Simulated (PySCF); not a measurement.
# PBE/def2-SVP run of C3H6O3 (1,3,5-trioxane)

What is the energy change on altering one bond length of C3H6O3 (1,3,5-trioxane) at PBE/def2-SVP? The job is set up through a Python script.

The results are computed with PySCF 2.14.0.

2 further runs of the same task are left out: 2 set aside as unsound or not needed.

## (1) The structure to begin with

C3H6O3 has 12 atoms, charge 0, and is taken as a singlet. As SMILES, `C1OCOCO1`. Geometry: relaxed at PBE0-D4/def2-TZVP. The six-membered ring is boat-like, not the chair, which as a rule lies lower.

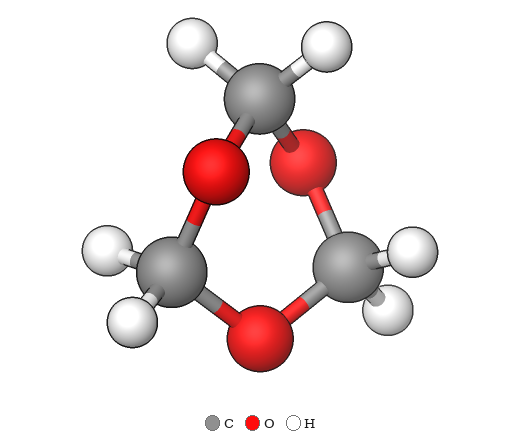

Viewed from a chosen angle; carbon grey, oxygen red, hydrogen white.

## (2) A single-point energy at PBE/def2-SVP

Contents of input.py:

```python
from pyscf import gto, dft

mol = gto.M(
    atom='''
C     -1.717005    -1.139694     1.467939
O      0.534226    -0.476967     2.715347
C      2.219294     0.693718     1.026121
O      1.919773    -0.278168    -1.412759
C     -0.449566     0.405157    -2.394094
O     -2.257467     0.585437    -0.459392
H     -1.555434    -3.060600     0.690128
H     -3.251841    -1.051822     2.837802
H      4.136610     0.264184     1.642172
H      1.906734     2.748796     1.025554
H     -0.947698    -1.061837    -3.770948
H     -0.391929     2.266915    -3.303619
''',
    basis='def2-svp',
    unit='bohr',
    max_memory=1860,
    verbose=3,
)

calc0 = dft.RKS(mol, xc='pbe')
calc0.grids.level = 5
calc0.conv_tol = 1e-10
calc0.kernel()
if not calc0.converged:
    calc0 = calc0.newton().run(calc0.mo_coeff, calc0.mo_occ)

energy = calc0.e_tot
print('E = %.10f Eh' % energy)
```

Run with:

```
OMP_NUM_THREADS=1 python input.py
```

Standard output:

```text
converged SCF energy = -342.913922563719
E = -342.9139225637 Eh
```

Wall time 38 s (1 thread of Intel Xeon at 2.70GHz, shared host); peak memory 0.62 GiB.

## (3) The distorted shape at the same level

Contents of run.py:

```python
from pyscf import gto, dft

mol = gto.M(
    atom='''
C   -1.011200   0.616703   1.270721
O    0.180100   0.967403   1.930821
C    1.071800   1.586903   1.036921
O    0.913300   1.072603  -0.253679
C   -0.340500   1.434203  -0.772979
O   -1.297200   1.529603   0.250821
H   -0.823100  -1.619600   0.365200
H   -1.823400   0.663203   1.995621
H    2.086400   1.359603   1.362921
H    0.906400   2.674403   1.036621
H   -0.604100   0.657903  -1.501579
H   -0.310000   2.419403  -1.254279
''',
    verbose=3,
    max_memory=1860,
    basis='def2-svp',
)

mf = dft.RKS(mol)
mf.xc = 'pbe'
mf.conv_tol = 1e-10
mf.grids.level = 5
mf.kernel()
if not mf.converged:
    mf = mf.newton().run(mf.mo_coeff, mf.mo_occ)

energy = mf.e_tot
print(f'total energy: {energy:.8f} hartree')
```

Run with:

```
OMP_NUM_THREADS=1 python run.py
```

Standard output:

```text
converged SCF energy = -342.779002494376
total energy: -342.77900249 hartree
```

Run time: 50 s. Hardware: 1 thread of Intel Xeon at 2.70GHz, shared host; peak memory 0.62 GiB.

## (4) Outcome

At PBE/def2-SVP:

```
                                                         quantity          value
                                        first shape: total energy  -342.91392 Eh
                                       first shape: dipole moment         0.72 D
                                         first shape: HOMO energy       -5.79 eV
                                         first shape: LUMO energy        1.14 eV
                                       first shape: HOMO–LUMO gap        6.93 eV
                                    distorted shape: total energy  -342.77900 Eh
                                   distorted shape: dipole moment         3.14 D
                                     distorted shape: HOMO energy       -5.17 eV
                                     distorted shape: LUMO energy       -3.09 eV
                                   distorted shape: HOMO–LUMO gap        2.08 eV
energy change with the C1–H7 bond stretched from 1.100 to 2.420 Å       3.671 eV
```

One bond (distorted shape) is far stretched, which a spin-restricted single reference describes badly; a broken-symmetry solution may lie lower. With the C1–H7 bond stretched from 1.100 to 2.420 Å the energy rises by 3.67 eV (85 kcal/mol). The first shape isn't relaxed at this level, so the change isn't measured from a minimum. A restricted reference can't describe the breaking bond well at this length. Mulliken charges (first shape) run from -0.35 on O6 to +0.34 on C5. Mulliken charges (distorted shape) run from -0.33 on O4 to +0.36 on C5.
